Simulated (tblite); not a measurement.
Geometry relaxation, with input and output: C₇H₉BOS

System: C₇H₉BOS, SMILES C[B-](C)(C#[O+])c1cccs1.
Method: GFN2-xTB geometry optimisation, gas phase (tblite 0.8.0).

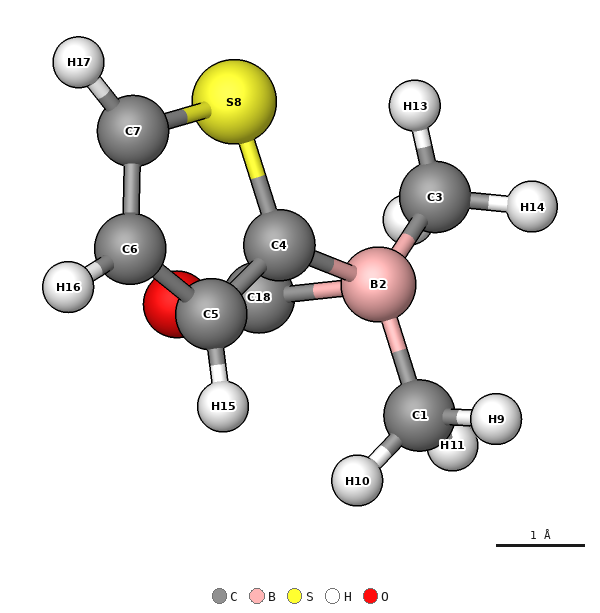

Figure 1. The starting structure (ball-and-stick view, seen at a tilt; atoms are numbered from 1 in the order of the input).

Input file:
```
{"job": {"kind": "relax", "xc": "GFN2-xTB", "basis": "xTB"}, "charge": 0, "multiplicity": 1}
C     -1.879100    -1.139900     0.165500
B     -1.051200     0.103000    -0.344400
C     -1.740500     1.257300    -1.089000
C      0.483000     0.135300    -0.084200
C      1.270400    -0.773100     0.663700
C      2.637300    -0.440000     0.670400
C      2.913600     0.721600    -0.035000
S      1.507600     1.390300    -0.696700
H     -1.964900    -1.837800    -0.687000
H     -1.471900    -1.709200     1.009400
H     -2.936500    -0.859100     0.420700
H     -2.381000     1.817300    -0.361900
H     -1.106800     1.993500    -1.570000
H     -2.465100     0.874700    -1.846300
H      0.848000    -1.629400     1.150800
H      3.409800    -1.017800     1.213200
H      3.881700     1.203500    -0.167400
C     -0.907900     0.957200     1.066100
O     -0.813300     1.573000     2.030100
```

The first line tells a small driver script what to run in tblite; the rest is the geometry in Å.

Run on 1 CPU thread, shared host.

Launch command:
```bash
OMP_NUM_THREADS=1 python <driver script> task.json out
```

Log:
```
step      E/eV     max force
  0    -762.27434    3.895
  1    -762.70392    2.833
  2    -762.88568    2.880
  3    -762.90734    3.915
  4    -762.98932    1.088
  5    -763.02129    0.724
  6    -763.08082    1.322
  7    -763.12750    0.720
  8    -763.14809    0.385
  9    -763.16453    0.387
 10    -763.18206    0.337
 11    -763.20111    0.420
 12    -763.21631    0.317
 13    -763.22657    0.268
 14    -763.23599    0.288
 15    -763.24755    0.377
 16    -763.26157    0.376
 17    -763.27352    0.329
 18    -763.28216    0.173
 19    -763.28846    0.179
 20    -763.29327    0.174
 21    -763.29727    0.169
 22    -763.29974    0.115
 23    -763.30135    0.125
 24    -763.30281    0.105
 25    -763.30432    0.102
 26    -763.30584    0.085
 27    -763.30734    0.105
 28    -763.30885    0.098
 29    -763.31047    0.098
 30    -763.31219    0.103
 31    -763.31399    0.111
 32    -763.31591    0.128
 33    -763.31791    0.110
 34    -763.31999    0.103
 35    -763.32213    0.121
 36    -763.32419    0.113
 37    -763.32570    0.112
 38    -763.32685    0.081
 39    -763.32788    0.083
 40    -763.32886    0.084
 41    -763.32966    0.069
 42    -763.33034    0.063
 43    -763.33113    0.072
 44    -763.33226    0.092
 45    -763.33378    0.103
 46    -763.33548    0.087
 47    -763.33682    0.074
 48    -763.33761    0.064
 49    -763.33817    0.067
 50    -763.33874    0.061
 51    -763.33931    0.049
 52    -763.33989    0.058
 53    -763.34042    0.070
 54    -763.34101    0.067
 55    -763.34174    0.065
 56    -763.34266    0.084
 57    -763.34370    0.102
 58    -763.34481    0.076
 59    -763.34582    0.095
 60    -763.34708    0.100
 61    -763.34867    0.118
 62    -763.35113    0.128
 63    -763.35309    0.099
 64    -763.35524    0.097
 65    -763.35612    0.137
 66    -763.35763    0.164
 67    -763.35878    0.075
 68    -763.35987    0.059
 69    -763.36064    0.053
 70    -763.36154    0.064
 71    -763.36245    0.059
 72    -763.36325    0.059
 73    -763.36372    0.065
 74    -763.36408    0.058
 75    -763.36446    0.047
 76    -763.36503    0.043
 77    -763.36526    0.044
 78    -763.36549    0.059
 79    -763.36569    0.058
 80    -763.36597    0.046
 81    -763.36629    0.030
 82    -763.36659    0.041
 83    -763.36685    0.052
 84    -763.36706    0.041
 85    -763.36722    0.026
 86    -763.36741    0.026
 87    -763.36761    0.041
 88    -763.36776    0.039
 89    -763.36785    0.021
 90    -763.36789    0.014
 91    -763.36793    0.015
 92    -763.36796    0.014
 93    -763.36800    0.018
 94    -763.36806    0.022
 95    -763.36814    0.019
 96    -763.36823    0.022
 97    -763.36831    0.017
 98    -763.36838    0.017
 99    -763.36845    0.017
100    -763.36851    0.017
101    -763.36856    0.014
102    -763.36859    0.014
103    -763.36863    0.015
104    -763.36867    0.013
105    -763.36869    0.011
106    -763.36871    0.009
```

Trajectory as extended XYZ (Å, eV, eV/Å), 6 of the 107 frames kept, from step=0 to step=106:
```
19
Properties=species:S:1:pos:R:3:forces:R:3 step=0 energy=-762.27434
C    -1.8791   -1.1399    0.1655   -1.4350  -1.3360  -0.6460
B    -1.0512    0.1030   -0.3444    0.3320   0.9630   3.7590
C    -1.7405    1.2573   -1.0890   -2.3120   1.3040  -1.5710
C     0.4830    0.1353   -0.0842    1.8630  -1.1710   0.4780
C     1.2704   -0.7731    0.6637   -0.0490   1.0510  -0.7920
C     2.6373   -0.4400    0.6704    0.4630   0.1860   0.1860
C     2.9136    0.7216   -0.0350    0.5230  -0.8510   0.7260
S     1.5076    1.3903   -0.6967   -0.1160   0.4540  -0.4400
H    -1.9649   -1.8378   -0.6870   -0.0740  -0.0250   0.4640
H    -1.4719   -1.7092    1.0094   -0.0930   0.3190  -0.3140
H    -2.9365   -0.8591    0.4207    1.0130  -0.2210  -0.1570
H    -2.3810    1.8173   -0.3619    0.2990  -0.2080  -0.7900
H    -1.1068    1.9935   -1.5700    0.1090  -0.0570  -0.0930
H    -2.4651    0.8747   -1.8463    0.5210   0.3760   0.2980
H     0.8480   -1.6294    1.1508    0.0440  -0.0470   0.0090
H     3.4098   -1.0178    1.2132   -0.6510   0.4770  -0.5270
H     3.8817    1.2035   -0.1674   -0.5400  -0.2490   0.0590
C    -0.9079    0.9572    1.0661   -0.4000  -1.0330  -0.4760
O    -0.8133    1.5730    2.0301    0.5030   0.0680  -0.1730
19
Properties=species:S:1:pos:R:3:forces:R:3 step=21 energy=-763.29727
C    -1.9390   -1.1779    0.1328    0.0330  -0.0260  -0.0100
B    -1.1770    0.2466    0.0043   -0.1450   0.0870   0.0040
C    -1.8065    1.2721   -1.1026    0.0000   0.0200  -0.0290
C     0.4591    0.1851    0.0438    0.0340  -0.0190  -0.0140
C     1.2556   -0.7291    0.6901    0.0390  -0.0290   0.0830
C     2.6300   -0.4411    0.6387    0.0570   0.0060  -0.0300
C     2.8944    0.7004   -0.0533   -0.0270   0.0310  -0.0170
S     1.4624    1.4301   -0.6514    0.0620   0.0690  -0.0150
H    -1.8518   -1.7173   -0.8046   -0.0190  -0.0770  -0.0090
H    -1.5344   -1.8079    0.9177    0.0550  -0.0380   0.0230
H    -2.9984   -1.0539    0.3426    0.0340   0.0990  -0.0510
H    -2.5291    1.9516   -0.6592   -0.0270  -0.0190  -0.0060
H    -1.0410    1.8784   -1.5774    0.0350   0.0330   0.0020
H    -2.3191    0.7214   -1.8851    0.0180  -0.0400   0.0120
H     0.8619   -1.5960    1.1863   -0.0490  -0.0330   0.0710
H     3.3889   -1.0359    1.1141    0.0090  -0.0600  -0.0410
H     3.8482    1.1570   -0.2383   -0.0620  -0.0130  -0.0330
C    -0.8813    0.9962    1.2710    0.0040   0.0250   0.0170
O    -0.4898    1.6407    2.1386   -0.0520  -0.0180   0.0430
19
Properties=species:S:1:pos:R:3:forces:R:3 step=42 energy=-763.33034
C    -1.9125   -1.1552    0.1337    0.0170  -0.0060   0.0200
B    -1.1922    0.2995    0.0387    0.0190  -0.0150   0.0190
C    -1.7829    1.2617   -1.1359    0.0090   0.0190   0.0130
C     0.4576    0.2636    0.1618   -0.0280  -0.0020  -0.0020
C     1.2548   -0.6837    0.7586   -0.0310   0.0030  -0.0020
C     2.6342   -0.4693    0.5832   -0.0170  -0.0110  -0.0260
C     2.8939    0.6689   -0.1151    0.0100   0.0010   0.0000
S     1.4618    1.4879   -0.5725   -0.0450  -0.0360  -0.0250
H    -1.7740   -1.7066   -0.7920    0.0290   0.0200  -0.0050
H    -1.5353   -1.7757    0.9406    0.0130   0.0110   0.0370
H    -2.9828   -1.0398    0.2835    0.0160   0.0320  -0.0030
H    -2.5989    1.8748   -0.7652   -0.0350   0.0060  -0.0080
H    -1.0308    1.9314   -1.5423    0.0190   0.0250   0.0040
H    -2.1742    0.6671   -1.9557    0.0410  -0.0160  -0.0010
H     0.8596   -1.5187    1.3092   -0.0220  -0.0240  -0.0400
H     3.3978   -1.1346    0.9445   -0.0010   0.0110   0.0400
H     3.8471    1.0729   -0.3902    0.0240   0.0230  -0.0180
C    -0.9616    1.0128    1.3346   -0.0100  -0.0470   0.0010
O    -0.6282    1.5634    2.2886   -0.0080   0.0060  -0.0040
19
Properties=species:S:1:pos:R:3:forces:R:3 step=64 energy=-763.35524
C    -1.8969   -1.1218    0.1968   -0.0130  -0.0420  -0.0110
B    -1.2007    0.3414    0.0541    0.0290  -0.0110  -0.0370
C    -1.7498    1.2841   -1.1458   -0.0160   0.0190  -0.0380
C     0.4378    0.2725    0.1517    0.0380  -0.0480  -0.0200
C     1.2288   -0.6894    0.7279    0.0390   0.0240   0.0660
C     2.6109   -0.4923    0.5354   -0.0140  -0.0270  -0.0770
C     2.8741    0.6348   -0.1808    0.0030   0.0180   0.0230
S     1.4402    1.4623   -0.6303    0.0570   0.0310   0.0660
H    -1.6194   -1.7419   -0.6504   -0.0150  -0.0060  -0.0120
H    -1.5940   -1.6474    1.0979   -0.0190  -0.0010   0.0140
H    -2.9795   -1.0432    0.2103   -0.0050   0.0320  -0.0110
H    -2.7452    1.6620   -0.9215    0.0340  -0.0470  -0.0600
H    -1.1027    2.1419   -1.3241   -0.0580  -0.0400   0.0210
H    -1.8054    0.7179   -2.0726   -0.0230   0.0480   0.0360
H     0.8281   -1.5188    1.2838    0.0020  -0.0070  -0.0250
H     3.3709   -1.1681    0.8926   -0.0570   0.0780   0.0100
H     3.8268    1.0407   -0.4636   -0.0380  -0.0510  -0.0180
C    -1.0080    1.0205    1.3700    0.0340  -0.0360   0.0060
O    -0.6825    1.4654    2.3766    0.0230   0.0650   0.0660
19
Properties=species:S:1:pos:R:3:forces:R:3 step=85 energy=-763.36722
C    -1.9147   -1.1112    0.2109   -0.0080  -0.0050   0.0040
B    -1.1979    0.3440    0.0665   -0.0030  -0.0240   0.0080
C    -1.7480    1.2761   -1.1413   -0.0150  -0.0050  -0.0140
C     0.4433    0.2763    0.1610    0.0000   0.0040   0.0020
C     1.2336   -0.6953    0.7221   -0.0040  -0.0030  -0.0160
C     2.6125   -0.5024    0.5147   -0.0060  -0.0150  -0.0200
C     2.8760    0.6345   -0.1853   -0.0090  -0.0050   0.0010
S     1.4450    1.4818   -0.5993   -0.0020   0.0060   0.0090
H    -1.5985   -1.7671   -0.5954    0.0050   0.0120   0.0100
H    -1.6855   -1.6069    1.1503    0.0090  -0.0090  -0.0100
H    -2.9946   -1.0129    0.1494    0.0090   0.0200   0.0010
H    -2.8074    1.4847   -1.0185    0.0080   0.0050  -0.0020
H    -1.2270    2.2284   -1.2088   -0.0050  -0.0200   0.0110
H    -1.6244    0.7658   -2.0928    0.0060   0.0150   0.0130
H     0.8270   -1.5388    1.2514    0.0190   0.0020   0.0100
H     3.3707   -1.1801    0.8644    0.0100   0.0070   0.0040
H     3.8271    1.0238   -0.4916   -0.0010  -0.0060   0.0150
C    -0.9721    1.0273    1.3778   -0.0120   0.0220  -0.0020
O    -0.6317    1.4925    2.3727   -0.0020  -0.0020  -0.0240
19
Properties=species:S:1:pos:R:3:forces:R:3 step=106 energy=-763.36871
C    -1.9216   -1.1184    0.2093    0.0010  -0.0050   0.0010
B    -1.1979    0.3305    0.0720    0.0010  -0.0020  -0.0010
C    -1.7470    1.2699   -1.1335   -0.0010   0.0010  -0.0010
C     0.4437    0.2667    0.1648   -0.0010   0.0000  -0.0010
C     1.2375   -0.7085    0.7149    0.0010   0.0030  -0.0010
C     2.6158   -0.5083    0.5096    0.0010   0.0030   0.0030
C     2.8756    0.6389   -0.1743   -0.0020   0.0030   0.0020
S     1.4421    1.4851   -0.5800   -0.0040   0.0000  -0.0060
H    -1.6291   -1.7639   -0.6137    0.0010   0.0010  -0.0050
H    -1.6771   -1.6330    1.1342    0.0060   0.0000   0.0030
H    -3.0012   -1.0071    0.1715   -0.0010   0.0020   0.0040
H    -2.8069    1.4758   -1.0126    0.0060  -0.0020  -0.0070
H    -1.2272    2.2230   -1.1907   -0.0030  -0.0040   0.0020
H    -1.6162    0.7669   -2.0875    0.0010   0.0060   0.0070
H     0.8379   -1.5594    1.2377   -0.0010   0.0040  -0.0010
H     3.3788   -1.1828    0.8557   -0.0030  -0.0040  -0.0030
H     3.8263    1.0380   -0.4688    0.0000  -0.0060   0.0040
C    -0.9728    1.0439    1.3670   -0.0030   0.0010  -0.0020
O    -0.6274    1.5634    2.3325    0.0010  -0.0010   0.0030
```

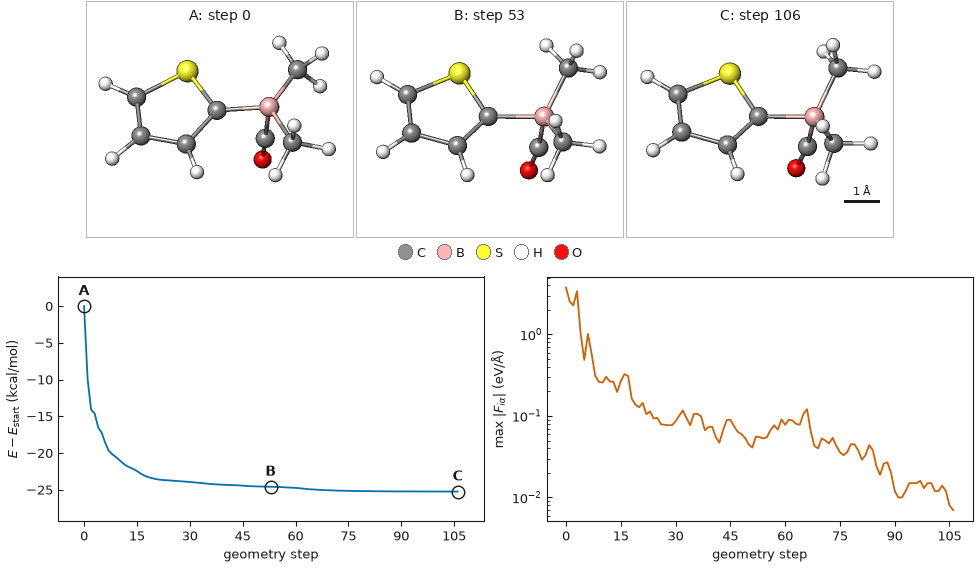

Figure 2. Frames of the relaxation (ball-and-stick view, seen at a tilt) above the curves, on which the letters mark them (steps are counted from 0).

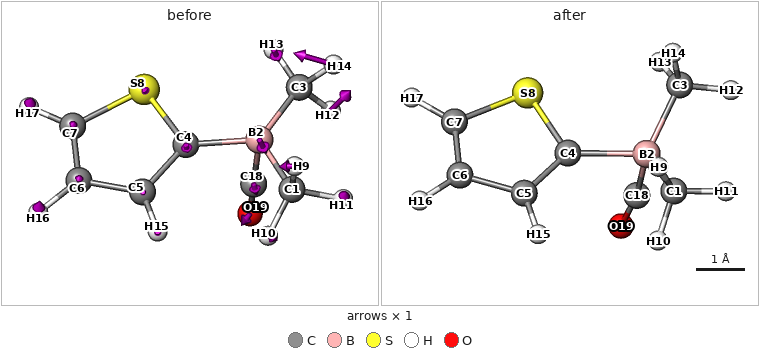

Figure 3. Before (left) and after (right) the relaxation, at one scale (ball-and-stick view, seen at a tilt). The pink arrows give the displacements, at true length. The atom that moves furthest after the best rigid fit is H14 (0.90 Å). Largest moves by element: H 0.90 Å, B 0.49 Å, O 0.34 Å, C 0.32 Å, S 0.17 Å. Distances before and after: B2–C18 1.655 → 1.496 Å, B2–C4 1.556 → 1.645 Å, B2–C3 1.537 → 1.624 Å, C1–B2 1.578 → 1.625 Å. Among the angles that change: C3–B2–C18 93.7° → 114.7°, C1–B2–C18 100.2° → 114.8°, B2–C18–O19 178.6° → 171.2°. After 106 geometry steps the energy has fallen by 25.2 kcal/mol. The largest force component goes from 3.8 to 0.007 eV/Å. (Atoms are counted from 1 in the order of the input.)

Results in brief:

| quantity | value |
| --- | --- |
| outcome | converged |
| total energy | −763.3687 eV |
| wall time | 1.7 s |
| peak memory | 0.37 GiB |

Hardware used: one thread of Arm Neoverse V2. The machine was shared with other jobs.
